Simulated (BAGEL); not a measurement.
# C3H4N2 (SMILES [H]/N=C/CC#N) at HF/3-21G (density fitting with qzvpp-jkfit)

What is the electronic atomisation energy of C3H4N2 at HF/3-21G (density fitting with qzvpp-jkfit)? 

Program for the calculation: BAGEL 1.2.2.

12 further runs of the same task are left out: 12 set aside as unsound or not needed.

### Step 1. The molecule

C3H4N2: 9 atoms, total charge 0, spin state singlet. As SMILES, `[H]/N=C/CC#N`. The shape is that of a GFN2-xTB optimisation. This is one conformer, not always the lowest.

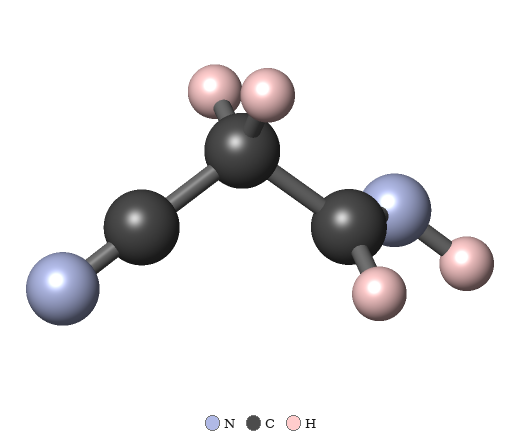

Viewed from a chosen angle; nitrogen light blue, carbon dark grey, hydrogen pink.

### Step 2. The energy at HF/3-21G (density fitting with qzvpp-jkfit)

calc.json

```json
{ "bagel": [

{
  "title": "molecule",
  "basis": "3-21g",
  "df_basis": "qzvpp-jkfit",
  "angstrom": "true",
  "geometry": [
    { "atom": "N", "xyz": [   -1.174250,    2.029710,    1.394490 ] },
    { "atom": "C", "xyz": [   -0.486960,    1.173630,    1.079240 ] },
    { "atom": "C", "xyz": [    0.365820,    0.082590,    0.678420 ] },
    { "atom": "C", "xyz": [   -0.139100,   -0.533490,   -0.595880 ] },
    { "atom": "N", "xyz": [    0.628670,   -0.615020,   -1.579120 ] },
    { "atom": "H", "xyz": [    1.384080,    0.448160,    0.524920 ] },
    { "atom": "H", "xyz": [    0.361360,   -0.668230,    1.475770 ] },
    { "atom": "H", "xyz": [   -1.182750,   -0.874730,   -0.560750 ] },
    { "atom": "H", "xyz": [    0.243130,   -1.042610,   -2.417100 ] }
  ]
},
{
  "title": "hf"
},
{
  "title": "print",
  "file": "orbitals.molden",
  "orbitals": "true"
}

]}
```

The run is started by

```sh
$ BAGEL_NUM_THREADS=1 BAGEL calc.json > calc.out
```

The program printed:

```text
* using 1 threads per process

  ===============================================================
  ===============================================================

  *** Geometry ***

  { "atom" : "N", "xyz" : [     -2.219011,      3.835596,      2.635204 ] },
  { "atom" : "C", "xyz" : [     -0.920221,      2.217839,      2.039468 ] },
  { "atom" : "C", "xyz" : [      0.691300,      0.156072,      1.282028 ] },
  { "atom" : "C", "xyz" : [     -0.262861,     -1.008150,     -1.126050 ] },
  { "atom" : "N", "xyz" : [      1.188014,     -1.162219,     -2.984104 ] },
  { "atom" : "H", "xyz" : [      2.615532,      0.846900,      0.991955 ] },
  { "atom" : "H", "xyz" : [      0.682871,     -1.262772,      2.788801 ] },
  { "atom" : "H", "xyz" : [     -2.235074,     -1.653000,     -1.059664 ] },
  { "atom" : "H", "xyz" : [      0.459449,     -1.970247,     -4.567657 ] },

  Number of auxiliary basis functions:      451

  Since a DF basis is specified, we compute 2- and 3-index integrals:
    o Being stored without compression. Storage requirement is 0.010 GB

  Number of basis functions:       53
  Number of electrons      :       36

    * METHOD: MOLECULE                             0.15

  *** RHF ***

  === Nuclear Repulsion ===
   142.1437217731

      * DIIS with orbital gradients will be used.

  === RHF iteration (3-21g) ===
      0       -223.32135951          0.02970748           0.03
      1       -223.40813735          0.02593692           0.03
      2       -223.53202177          0.00283212           0.03
      3       -223.53507758          0.00134251           0.03
      4       -223.53561597          0.00042374           0.03
      5       -223.53569884          0.00014641           0.03
      6       -223.53571241          0.00006151           0.03
      7       -223.53571479          0.00001852           0.03
      8       -223.53571492          0.00001189           0.03
      9       -223.53571495          0.00000405           0.03
     10       -223.53571495          0.00000193           0.03
     11       -223.53571495          0.00000063           0.03
     12       -223.53571495          0.00000026           0.03
     13       -223.53571495          0.00000015           0.03
     14       -223.53571495          0.00000007           0.03
     15       -223.53571495          0.00000004           0.03
     16       -223.53571495          0.00000001           0.03
     17       -223.53571495          0.00000001           0.03
    * SCF iteration converged.

    * Permanent dipole moment:
           (   -0.111889,     1.375696,     0.374459) a.u.

    * METHOD: HF                                   0.68

    * METHOD: PRINT                                0.01

  ===============================================================
```

It took 1 s on 1 thread of Arm Neoverse V2, shared host.

### Step 3. The C atom

hf.json

```json
{ "bagel" : [

{
  "title" : "molecule",
  "basis" : "3-21g",
  "df_basis" : "qzvpp-jkfit",
  "angstrom" : true,
  "geometry" : [
    { "atom" : "C", "xyz" : [       0.000000,       0.000000,       0.000000 ] }
  ]
},

{ "title" : "uhf", "nopen" : 2 },

{ "title" : "print", "file" : "orbitals.molden", "orbitals" : true }

]}
```

Run the same way, it converges to -37.48108 Eh (log not shown).

### Step 4. The H atom, same level

job.json

```json
{ "bagel": [

{
  "title": "molecule",
  "basis": "3-21g",
  "df_basis": "qzvpp-jkfit",
  "angstrom": true,
  "geometry": [
    { "atom": "H", "xyz": [       0.000000,       0.000000,       0.000000 ] }
  ]
},

{
  "title": "uhf",
  "nopen": 1
},

{
  "title": "print",
  "file": "orbitals.molden",
  "orbitals": true
}

]}
```

Run the same way, it converges to -0.49620 Eh (log not shown).

### Step 5. The N atom

job.json

```json
{ "bagel" : [

{
  "title" : "molecule",
  "basis" : "3-21g",
  "df_basis" : "qzvpp-jkfit",
  "angstrom" : "true",
  "geometry" : [
    { "atom" : "N", "xyz" : [       0.000000,       0.000000,       0.000000 ] }
  ]
},

{ "title" : "uhf", "nopen" : 3 },

{ "title" : "print", "file" : "orbitals.molden", "orbitals" : "true" }

]}
```

Run the same way, it converges to -54.10535 Eh (log not shown).

### Step 6. What came out

Level: HF/3-21G (density fitting with qzvpp-jkfit).

```
                     quantity          value
       molecule: total energy  -223.53571 Eh
      molecule: dipole moment         3.64 D
        molecule: HOMO energy      -11.52 eV
        molecule: LUMO energy        4.12 eV
      molecule: HOMO–LUMO gap       15.65 eV
         C atom: total energy   -37.48108 Eh
        C atom: dipole moment         0.00 D
                 C atom: ⟨S²⟩          2.001
         H atom: total energy    -0.49620 Eh
        H atom: dipole moment         0.00 D
                 H atom: ⟨S²⟩          0.750
         N atom: total energy   -54.10535 Eh
        N atom: dipole moment         0.00 D
                 N atom: ⟨S²⟩          3.752
electronic atomisation energy      24.408 eV
```

In words: Taking the molecule apart into free atoms costs 24.41 eV (2355 kJ/mol), before zero-point energy and without spin-orbit coupling. Hartree–Fock lacks the correlation of the bonding pairs, which as a rule makes this value much too low; in minimal bases other errors can mask that. The basis has no polarisation functions, which makes bonds too weak.
